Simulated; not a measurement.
# The perfect armchair WSe2 nanoribbon (N = 9, bare edges), part 2 of 3

What gap, if any, does the armchair WSe2 nanoribbon (N = 9, bare edges) have, and how does it change under strain?

DFT PBE, plane waves, PAW; relaxation of a wire's period (the session's first sound run).

So far. Step 2 (The relaxed wire): The cell's length comes to 5.715 Å with no moment.

**3. The wire at its relaxed period**

This step: DFT PBE, plane waves, PAW; bands of a perfect wire.

At the relaxed period the bands are computed along the axis; those that cross an energy going forward count the channels that a perfect wire would open there.

The input, input.yaml:

```yaml
crystal:
  lattice:
    - [20.28, 0.0, 0.0]
    - [0.0, 10.36, 0.0]
    - [0.0, 0.0, 5.7147728078]
  atoms:
    - { symbol: W, position: [0.197158696, 0.5, 0.0300782] }
    - { symbol: W, position: [0.33417766, 0.5, 0.985391717] }
    - { symbol: W, position: [0.5, 0.5, 0.000324838] }
    - { symbol: W, position: [0.66582234, 0.5, 0.985391717] }
    - { symbol: W, position: [0.802841304, 0.5, 0.0300782] }
    - { symbol: Se, position: [0.167632561, 0.660952636, 0.326307171] }
    - { symbol: Se, position: [0.167632561, 0.339047364, 0.326307171] }
    - { symbol: Se, position: [0.334049505, 0.654730489, 0.33349664] }
    - { symbol: Se, position: [0.334049505, 0.345269511, 0.33349664] }
    - { symbol: Se, position: [0.5, 0.663353428, 0.333249238] }
    - { symbol: Se, position: [0.5, 0.336646572, 0.333249238] }
    - { symbol: Se, position: [0.665950495, 0.654730489, 0.33349664] }
    - { symbol: Se, position: [0.665950495, 0.345269511, 0.33349664] }
    - { symbol: Se, position: [0.832367439, 0.660952636, 0.326307171] }
    - { symbol: Se, position: [0.832367439, 0.339047364, 0.326307171] }
    - { symbol: W, position: [0.248461193, 0.5, 0.522672708] }
    - { symbol: W, position: [0.41944085, 0.5, 0.503229986] }
    - { symbol: W, position: [0.58055915, 0.5, 0.503229986] }
    - { symbol: W, position: [0.751538807, 0.5, 0.522672708] }
    - { symbol: Se, position: [0.254667199, 0.679270806, 0.818550813] }
    - { symbol: Se, position: [0.254667199, 0.320729194, 0.818550813] }
    - { symbol: Se, position: [0.418223128, 0.663326633, 0.834253241] }
    - { symbol: Se, position: [0.418223128, 0.336673367, 0.834253241] }
    - { symbol: Se, position: [0.581776872, 0.663326633, 0.834253241] }
    - { symbol: Se, position: [0.581776872, 0.336673367, 0.834253241] }
    - { symbol: Se, position: [0.745332801, 0.679270806, 0.818550813] }
    - { symbol: Se, position: [0.745332801, 0.320729194, 0.818550813] }
kpoints:
  mp_grid: { grid: [1, 1, 14] }
  band_path: { path: ["Γ", Z], npoints: 90 }
scf:
  occupations: { method: fermi_dirac, width: 0.05 }
hamiltonian:
  xc: pbe
output:
  dos: { e_range: [-5, 4] }
  write_potential: true
  write_density: true
  volumetric_format: npy
```

Command:

```bash
dft run input.yaml --threads 4 --pin off --max-ram 16384MiB --backend cpu --events-out ev --progress --plain --runs-dir out
```

Numbers of over 12 decimals in the logs are rounded to 6 here.

The program printed:

```text
[...]
Crystal: 27 atoms, lattice volume = 1200.678 Å³
Basis set: ecut = 420 eV, 23471 PW (Γ)
Bands: 249, of which v1, the nominal top of the filled ones, is band 207 counted from 1 (206 counted from 0)
Symmetry: 4 space group operations
[...]
k-points: 8 of 14 (time reversal used)
[...]
SCF iter   1: F=—  HF=-191914.511704 eV  |F-HF|=—  |Δ(HF+E_count)|=         —  Δρ=7.51e-3  dr2=1.50e0  ethr=1.77e-3  ⟨swp⟩=6.9  Hψ=6933  notcnv=0  defer=122
[...]
SCF iter  12: F=-191914.394371 eV  HF=-191914.394371 eV  |F-HF|=8.11e-8  |Δ(HF+E_count)|=   2.28e-7  Δρ=2.79e-6  dr2=6.13e-8  ethr=2.42e-11  ⟨swp⟩=11.2  Hψ=7834  notcnv=0
SCF 1 converged in 12 iterations: F = -191914.394371 eV  dr2 = 6.13e-8
[...]
NSCF: frozen V_eff on 91 k-points
WARN: pass on a band path, mesh or list of k-points: the 91 k-points are solved 48 at a time at the most, because the 14.40 GiB of host memory that the pass is priced against does not hold them all with the solver's workspace as planned. The pass can take longer, above all where fewer k-points are solved at a time than the run has threads. As a rule a larger memory budget leaves room for more at once. The budget is what a run with no `--max-ram-frac` typed is planned for, 0.8 of the host's memory or its container's limit. More memory there lifts it, and so does a share over 0.88 that is typed (of such a share the budget is ten elevenths): [rest of the remark cut]
WARN: The output density's exchange-correlation potential varies sharply where the density is thin. Do not read a vacuum level from v_tot or v_xc, or from such a field of the output density. On a cell that repeats whose density bears no net charge and no dipole along the vacuum's axis use v_es (v_loc + v_h of the components); under efield.dipole_correction with no amplitude use v_es + v_field, which holds any externa [...]
SCF converged after 12 iterations
Free energy (F): -191914.394371 eV
[...]
Internal energy: -191914.388080 eV  (E = F + TS)
E sigma→0 (E₀):  -191914.391226 eV
Entropy (-TS):   -0.006291 eV (-0.233 meV/atom)
Fermi energy:    3.210997 eV
[...]
--- Band table (eV; the first three rows and the last of 8) ---
  k-point 0: bands = [... 203 lower, 2.7067, 2.7263, 2.7326, 2.9656, 3.3915, 3.4829, 3.8478, 3.8568, ... 38 higher]
  k-point 1: bands = [... 203 lower, 2.7147, 2.7357, 2.7407, 2.9609, 3.4277, 3.5093, 3.8321, 3.8399, ... 38 higher]
  k-point 2: bands = [... 203 lower, 2.7376, 2.7479, 2.7764, 2.9437, 3.5318, 3.5923, 3.7922, 3.7957, ... 38 higher]
  k-point 7: bands = [... 203 lower, 2.8245, 2.8403, 2.8917, 2.9046, 3.5887, 3.6054, 3.7522, 3.7690, ... 38 higher]
```

Elapsed: 18 min, on 4 threads of Arm Neoverse V1, shared host; peak memory 10 GiB; 72 min of CPU time.

Reading the cycles: dr2 is the Hartree energy of the density residual (eV), the measure of convergence; HF is the Harris–Foulkes estimate of the energy, which meets the free energy F at convergence.

Numbers from this step:

```
energy at zero smearing : -191914.3912 eV
band gap                : 0.4259 eV
```

The electronic bands at the labelled points (eV, zero at the Fermi level; v1 is the highest filled band, c1 the lowest empty one):

| point | v4 | v3 | v2 | v1 | c1 | c2 | c3 | c4 |
| --- | --- | --- | --- | --- | --- | --- | --- | --- |
| Γ | -0.50 | -0.48 | -0.48 | -0.25 | 0.18 | 0.27 | 0.64 | 0.65 |
| Z | -0.39 | -0.37 | -0.32 | -0.31 | 0.38 | 0.39 | 0.54 | 0.56 |

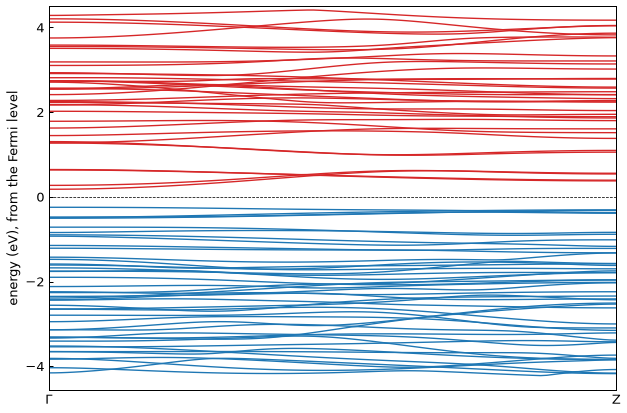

Electronic bands along the path; lines of filled and empty bands in two colours.

The gap is 0.426 eV, with spin left out.

On this path the gap is direct, 0.43 eV, with the valence top at Γ and the conduction bottom at Γ.

**4. Strain along the wire, period over the relaxed period 0.96**

This step: DFT PBE, plane waves, PAW; relaxation at a fixed period.

The period is set to 0.96 times the relaxed one and the atoms relax within it: strain changes bond lengths and angles, which shifts the bands against each other. Against the first PBE run of this kind, the mesh along the wire has 11 points against 14.

The cell differs from the one that the last finished run ended in (c 5.715 → 5.486 Å).

Changes to input.yaml since step 3:

```diff
@@ -4,5 +4,5 @@
     - [0.0, 10.36, 0.0]
-    - [0.0, 0.0, 5.7147728078]
+    - [0.0, 0.0, 5.4861818955]
   atoms:
-    - { symbol: W, position: [0.197158696, 0.5, 0.0300782] }
+    - { symbol: W, position: [0.197158696, 0.5, 0.0300782], spin: 0.3 }
     - { symbol: W, position: [0.33417766, 0.5, 0.985391717] }
@@ -10,3 +10,3 @@
     - { symbol: W, position: [0.66582234, 0.5, 0.985391717] }
-    - { symbol: W, position: [0.802841304, 0.5, 0.0300782] }
+    - { symbol: W, position: [0.802841304, 0.5, 0.0300782], spin: 0.3 }
     - { symbol: Se, position: [0.167632561, 0.660952636, 0.326307171] }
@@ -33,4 +33,6 @@
     - { symbol: Se, position: [0.745332801, 0.320729194, 0.818550813] }
+magnetization:
+  spin_polarized: true
 kpoints:
-  mp_grid: { grid: [1, 1, 14] }
+  mp_grid: { grid: [1, 1, 11] }
   band_path: { path: ["Γ", Z], npoints: 90 }
@@ -40,6 +42,6 @@
   xc: pbe
+relax:
+  max_steps: 40
+  f_tol: 0.02
 output:
-  dos: { e_range: [-5, 4] }
-  write_potential: true
-  write_density: true
-  volumetric_format: npy
+  stress: true
```

The program printed:

```text
Warning: output.stress: scf.convergence.dr2_threshold = 1e-7 eV (the SCF's general default) is looser than the 2.7e-9 eV advised for a printed stress (1e-10 eV for each atom of the cell: 27). What an SCF threshold leaves in a stress goes as its square root, and in the free energy as the threshold itself, and one threshold admits the most on a small cell: [figures from the program's tests cut] Every solve of this run  [...]
[...]
Crystal: 27 atoms, lattice volume = 1152.651 Å³
Basis set: ecut = 420 eV, 22523 PW (Γ), exchange–correlation on 288×144×80 points (8 copies of the dense FFT grid, shifted against one another)
Bands: 249, of which v1, the nominal top of the filled ones, is band 207 counted from 1 (206 counted from 0)
Symmetry: 4 space group operations
[...]
k-points: 6 of 11 (time reversal used)
[...]
Starting moments: Σ|m| = 0.6 μB on 2 of 27 sites
[...]
SCF iter   1: F=—  HF=-191917.466017 eV  |F-HF|=—  |Δ(HF+E_count)|=         —  Δρ=1.34e-2 (↑1.34e-2 ↓1.31e-2)  dr2=1.49e1  dr2_m=1.09e-2  M=0.005 μB ∫|m|=0.528 μB  β_m=0.30  ethr=3.10e-3  ⟨swp⟩=7.0  Hψ=11078  notcnv=0  defer=60
[...]
SCF iter  15: F=-191913.737312 eV  HF=-191913.737312 eV  |F-HF|=3.25e-8  |Δ(HF+E_count)|=   1.70e-7  Δρ=2.36e-6 (↑2.36e-6 ↓1.95e-6)  dr2=1.47e-7  dr2_m=2.85e-8  M=0.000 μB ∫|m|=0.002 μB  ethr=9.36e-10  ⟨swp⟩=2.1  Hψ=5521  notcnv=0
[...]
SCF 1 converged in 15 iterations: F = -191913.737312 eV  dr2 = 1.47e-7
[...]
relax step   1: F+E_penalty+E_count = -191913.73731174 eV  Δ(F+E_penalty+E_count) = +0.000e0 eV  max|allowed force component| = 6.576e-1 eV/Å  Δτ_max = 0.0000 Å  (15 SCF iters, dr2 threshold 1.00e-5 eV, accepted)
[...]
SCF iter  12: F=-191913.826023 eV  HF=-191913.826025 eV  |F-HF|=2.39e-6  |Δ(HF+E_count)|=   3.05e-6  Δρ=3.93e-6 (↑3.86e-6 ↓3.93e-6)  dr2=2.90e-6  dr2_m=3.94e-10  M=-0.000 μB ∫|m|=0.000 μB  ethr=1.74e-9  ⟨swp⟩=1.8  Hψ=6894  notcnv=0
[...]
SCF 2 converged in 12 iterations: F = -191913.826023 eV  dr2 = 2.90e-6
relax step   2: F+E_penalty+E_count = -191913.82602256 eV  Δ(F+E_penalty+E_count) = -8.871e-2 eV  max|allowed force component| = 5.188e-1 eV/Å  Δτ_max = 0.1940 Å  (12 SCF iters, dr2 threshold 2.70e-5 eV, accepted)
SCF iter   1: F=—  HF=-191913.997575 eV  |F-HF|=—  |Δ(HF+E_count)|=         —  Δρ=1.69e-3 (↑1.66e-3 ↓1.69e-3)  dr2=2.15e-1  dr2_m=5.20e-4  M=-0.001 μB ∫|m|=0.011 μB  β_m=0.30  ethr=4.51e-4  ⟨swp⟩=4.0  Hψ=5285  notcnv=0  defer=348
[...]
SCF iter  11: F=-191913.975964 eV  HF=-191913.975971 eV  |F-HF|=6.88e-6  |Δ(HF+E_count)|=   2.80e-6  Δρ=7.38e-6 (↑6.82e-6 ↓7.38e-6)  dr2=7.57e-6  dr2_m=1.58e-9  M=-0.000 μB ∫|m|=0.000 μB  ethr=3.46e-10  ⟨swp⟩=1.0  Hψ=7344  notcnv=0
[...]
SCF 3 converged in 11 iterations: F = -191913.975964 eV  dr2 = 7.57e-6
[...]
relax step   3: F+E_penalty+E_count = -191913.97596393 eV  Δ(F+E_penalty+E_count) = -1.499e-1 eV  max|allowed force component| = 6.848e-2 eV/Å  Δτ_max = 0.0613 Å  (11 SCF iters, dr2 threshold 1.68e-5 eV, accepted)
[...]
relax step   4: F+E_penalty+E_count = -191913.97995826 eV  Δ(F+E_penalty+E_count) = -3.994e-3 eV  max|allowed force component| = 4.222e-2 eV/Å  Δτ_max = 0.0249 Å  (12 SCF iters, accepted)
SCF iter   1: F=—  HF=-191913.981235 eV  |F-HF|=—  |Δ(HF+E_count)|=         —  Δρ=4.00e-4 (↑3.88e-4 ↓4.00e-4)  dr2=2.82e-3  dr2_m=4.86e-5  M=0.000 μB ∫|m|=0.003 μB  β_m=0.65  ethr=3.77e-6  ⟨swp⟩=3.0  Hψ=5553  notcnv=0  defer=366
[...]
SCF iter  12: F=-191913.981217 eV  HF=-191913.981217 eV  |F-HF|=9.26e-9  |Δ(HF+E_count)|=   7.57e-9  Δρ=2.59e-7 (↑2.55e-7 ↓2.59e-7)  dr2=1.03e-8  dr2_m=7.29e-12  M=0.000 μB ∫|m|=0.000 μB  ethr=1.14e-12  ⟨swp⟩=1.0  Hψ=9401  notcnv=0
[...]
SCF 5 converged in 12 iterations: F = -191913.981217 eV  dr2 = 1.03e-8
[...]
relax step   5: F+E_penalty+E_count = -191913.98121726 eV  Δ(F+E_penalty+E_count) = -1.259e-3 eV  max|allowed force component| = 1.496e-2 eV/Å  Δτ_max = 0.0183 Å  (12 SCF iters, accepted)
[...]
the band table was solved once a step of the walk had ended and its energy, with any forces and stress, was formed, with the checks that follow a solve (12046 applications of the Hamiltonian). They found nothing against the state; the energy, forces and stress were not computed again (output.eigenvalues in the input reference)
[...]
SCF converged after 12 iterations
Magnetization: 0.0000 μB (207.0000 up, 207.0000 down)
Absolute magnetization: 0.0000 μB (∫|ρ↑−ρ↓|, with the PAW one-centre terms)
[...]
Per-site moments (μB) at R_I (Å): [(3.3626610986666985e-6, 1.008984), (-9.607540000759905e-7, 1.039578), (1.135100282994364e-8, 1.038047), (-9.607539999966212e-7, 1.039578), (3.3626610985707695e-6, 1.008984), (-6.082886865080049e-7, 1.008984), (-6.082886866480906e-7, 1.008984), (9.218436890551459e-8, 1.039578), (9.218436885438309e-8, 1.039578), (2.1512425178512625e-8, 1.038047), (2.151242508423472e-8, 1.038047), (9.2 [...]
Free energy (F): -191913.981217 eV
[...]
Internal energy: -191913.970278 eV  (E = F + TS)
E sigma→0 (E₀):  -191913.975748 eV
Entropy (-TS):   -0.010939 eV (-0.405 meV/atom)
Fermi energy:    3.553583 eV
[...]
--- Forces (eV/Å), atoms counted from 1 ---
  atom   1  W      0.01223525     0.00000000     0.00988565
  atom   2  W      0.00613381     0.00000000     0.00108361
  atom   3  W      0.00000000     0.00000000     0.00263284
  atom   4  W     -0.00613381     0.00000000     0.00108361
  atom   5  W     -0.01223525     0.00000000     0.00988565
  atom   6  Se    -0.01496043    -0.01045073    -0.00588581
  atom   7  Se    -0.01496043     0.01045073    -0.00588581
  atom   8  Se    -0.00725093    -0.00556832    -0.00480501
  atom   9  Se    -0.00725093     0.00556832    -0.00480501
  atom  10  Se    -0.00000000    -0.00319486    -0.00000423
  atom  11  Se    -0.00000000     0.00319486    -0.00000423
  atom  12  Se     0.00725093    -0.00556832    -0.00480501
  atom  13  Se     0.00725093     0.00556832    -0.00480501
  atom  14  Se     0.01496043    -0.01045073    -0.00588581
  atom  15  Se     0.01496043     0.01045073    -0.00588581
  atom  16  W      0.00847715     0.00000000    -0.01012387
  atom  17  W     -0.00254702     0.00000000    -0.00040063
  atom  18  W      0.00254702     0.00000000    -0.00040063
  atom  19  W     -0.00847715     0.00000000    -0.01012387
  atom  20  Se     0.00658487    -0.00023552     0.00878361
  atom  21  Se     0.00658487     0.00023552     0.00878361
  atom  22  Se    -0.00260245    -0.00223318     0.00102403
  atom  23  Se    -0.00260245     0.00223318     0.00102403
  atom  24  Se     0.00260245    -0.00223318     0.00102403
  atom  25  Se     0.00260245     0.00223318     0.00102403
  atom  26  Se    -0.00658487    -0.00023552     0.00878361
  atom  27  Se    -0.00658487     0.00023552     0.00878361
  max |Σ_I F_I| component: 1.88e-5 eV/Å
--- Stress (GPa, compression-positive) ---
        0.013650       0.000000       0.000000
        0.000000       0.047486       0.000000
        0.000000       0.000000       2.791096
  P = ⅓ Tr σ = 0.9507 GPa (9.507 kbar)
--- Band table (eV; the first three rows and the last of 12) ---
  k-point 0 ↑: bands = [... 203 lower, 3.1502, 3.1547, 3.1803, 3.3874, 3.6842, 3.7829, 4.1282, 4.1373, ... 38 higher]
  k-point 1 ↑: bands = [... 203 lower, 3.1542, 3.1704, 3.1766, 3.3654, 3.7619, 3.8390, 4.1072, 4.1192, ... 38 higher]
  k-point 2 ↑: bands = [... 203 lower, 3.1648, 3.1659, 3.2033, 3.2908, 3.9626, 4.0143, 4.0578, 4.0760, ... 38 higher]
  k-point 5 ↓: bands = [... 203 lower, 3.0589, 3.0660, 3.2322, 3.2393, 3.9464, 3.9555, 4.1506, 4.1703, ... 38 higher]
--- Relaxed structure (5 steps of the walk, 5 accepted, 0 SCFs on fresh bases) ---
  F+E_penalty+E_count = -191913.98121726 eV   max|allowed force component| = 1.496e-2 eV/Å
  atoms:
    - { symbol: W, position: [0.190905, 0.5, 0.025431] }
    - { symbol: W, position: [0.332564, 0.5, 0.983460] }
    - { symbol: W, position: [0.5, 0.5, -0.00302929] }
    - { symbol: W, position: [0.667436, 0.5, 0.983460] }
    - { symbol: W, position: [0.809095, 0.5, 0.025431] }
    - { symbol: Se, position: [0.161939, 0.662313, 0.330998] }
    - { symbol: Se, position: [0.161939, 0.337687, 0.330998] }
    - { symbol: Se, position: [0.332287, 0.657118, 0.334160] }
    - { symbol: Se, position: [0.332287, 0.342882, 0.334160] }
    - { symbol: Se, position: [0.5, 0.665462, 0.332785] }
    - { symbol: Se, position: [0.5, 0.334538, 0.332785] }
    - { symbol: Se, position: [0.667713, 0.657118, 0.334160] }
    - { symbol: Se, position: [0.667713, 0.342882, 0.334160] }
    - { symbol: Se, position: [0.838061, 0.662313, 0.330998] }
    - { symbol: Se, position: [0.838061, 0.337687, 0.330998] }
    - { symbol: W, position: [0.246217, 0.5, 0.518665] }
    - { symbol: W, position: [0.418572, 0.5, 0.497622] }
    - { symbol: W, position: [0.581428, 0.5, 0.497622] }
    - { symbol: W, position: [0.753783, 0.5, 0.518665] }
    - { symbol: Se, position: [0.253077, 0.679330, 0.822674] }
    - { symbol: Se, position: [0.253077, 0.320670, 0.822674] }
    - { symbol: Se, position: [0.417221, 0.664286, 0.833944] }
    - { symbol: Se, position: [0.417221, 0.335714, 0.833944] }
    - { symbol: Se, position: [0.582779, 0.664286, 0.833944] }
    - { symbol: Se, position: [0.582779, 0.335714, 0.833944] }
    - { symbol: Se, position: [0.746923, 0.679330, 0.822674] }
    - { symbol: Se, position: [0.746923, 0.320670, 0.822674] }
```

The job ended after 49 min (4 threads; peak memory 11 GiB; 3.2 h of CPU time).

The steps of the relaxation:

| step | energy less that of the first step (eV) | largest force component (eV/Å) |
| --- | --- | --- |
| 1 | 0.0000 | 0.6576 |
| 2 | -0.0887 | 0.5188 |
| 3 | -0.2387 | 0.0685 |
| 4 | -0.2426 | 0.0422 |
| 5 | -0.2439 | 0.0150 |

Forces are held to the 4 operations that the run works with; a distortion that breaks them can't arise in this run.

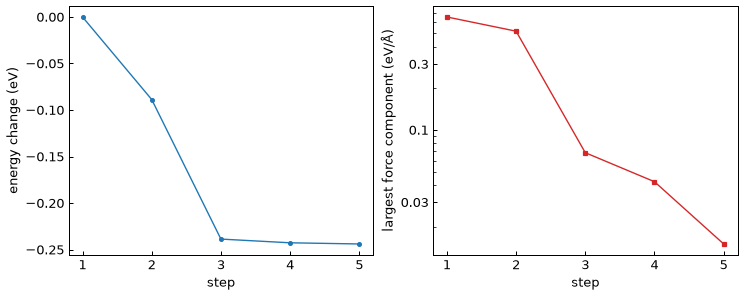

Energy and largest force along the relaxation.

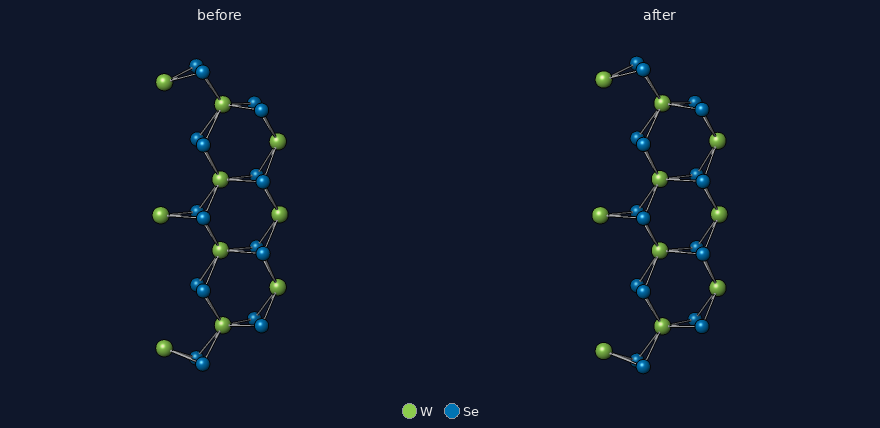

Before and after, at one scale.

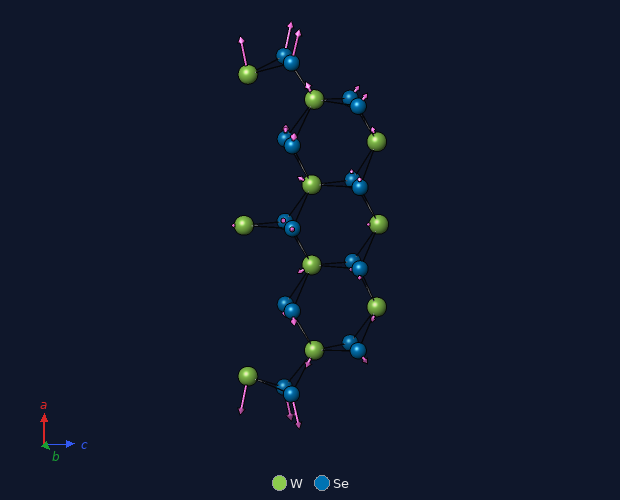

Displacements in the relaxation, exaggerated; the longest in the cell stands for 0.13 Å. Some periodic images of atoms are drawn too.

The atoms that moved most (Å):

| atom | dx | dy | dz | length |
| --- | --- | --- | --- | --- |
| W1 | -0.127 | 0.000 | -0.025 | 0.129 |
| W5 | 0.127 | 0.000 | -0.025 | 0.129 |
| Se7 | -0.115 | -0.014 | 0.026 | 0.119 |
| Se6 | -0.115 | 0.014 | 0.026 | 0.119 |
| Se15 | 0.115 | -0.014 | 0.026 | 0.119 |
| Se14 | 0.115 | 0.014 | 0.026 | 0.119 |
| W16 | -0.046 | 0.000 | -0.022 | 0.051 |
| W19 | 0.046 | 0.000 | -0.022 | 0.051 |

Final coordinates:

```xyz
27
Lattice="20.2800 0.0000 0.0000 0.0000 10.3600 0.0000 0.0000 0.0000 5.4862" Properties=species:S:1:pos:R:3
W     3.8715    5.1800    0.1395
W     6.7444    5.1800    5.3954
W    10.1400    5.1800   -0.0166
W    13.5356    5.1800    5.3954
W    16.4085    5.1800    0.1395
Se    3.2841    6.8616    1.8159
Se    3.2841    3.4984    1.8159
Se    6.7388    6.8077    1.8333
Se    6.7388    3.5523    1.8333
Se   10.1400    6.8942    1.8257
Se   10.1400    3.4658    1.8257
Se   13.5412    6.8077    1.8333
Se   13.5412    3.5523    1.8333
Se   16.9959    6.8616    1.8159
Se   16.9959    3.4984    1.8159
W     4.9933    5.1800    2.8455
W     8.4886    5.1800    2.7300
W    11.7914    5.1800    2.7300
W    15.2867    5.1800    2.8455
Se    5.1324    7.0379    4.5133
Se    5.1324    3.3221    4.5133
Se    8.4612    6.8820    4.5752
Se    8.4612    3.4780    4.5752
Se   11.8188    6.8820    4.5752
Se   11.8188    3.4780    4.5752
Se   15.1476    7.0379    4.5133
Se   15.1476    3.3221    4.5133
```

This step gave:

```
energy at zero smearing : -191913.9757 eV
band gap                : 0.297 eV
```

The gap is 0.297 eV, against 0.426 eV under PBE at the relaxed period, with no moment.

(Part 2 of 3 ends here.)

[Logs are printed without paths, hosts, clocks, repeated set-up lines and the standing remarks that a program may print on its own settings, such as how far it seeks lower states.]

[Hosts, paths, dates, database ids (printed as entryN), source tags and the programs' standing remarks are cut or masked in the printed files.]
